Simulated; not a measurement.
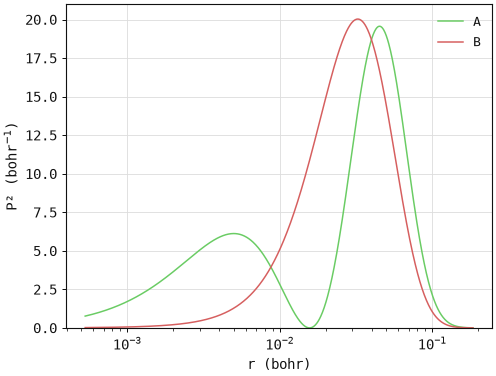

The americium ion Am⁸⁹⁺; electrons: [He] 2s2 2p2 (open shells shared over both j by 2j + 1). Computed with the in-house radial solver: Dirac Kohn-Sham, PBEsol, spin-unpolarised, spherical densities, point nucleus.

The plot shows the radial probability densities P² (large components) of 2p1/2 and 2s.

Q: Which curve belongs to which orbital?

Answer: A is 2s; B is 2p1/2. 2p1/2: outer maximum at 0.0319 bohr, ⟨r⟩ = 0.0418 bohr, 0 nodes, eigenvalue −33.65 keV; 2s: outer maximum at 0.0453 bohr, ⟨r⟩ = 0.0522 bohr, 1 node, eigenvalue −34.11 keV.

Timing: the run behind this took 0.04 s on one thread (processor not recorded).
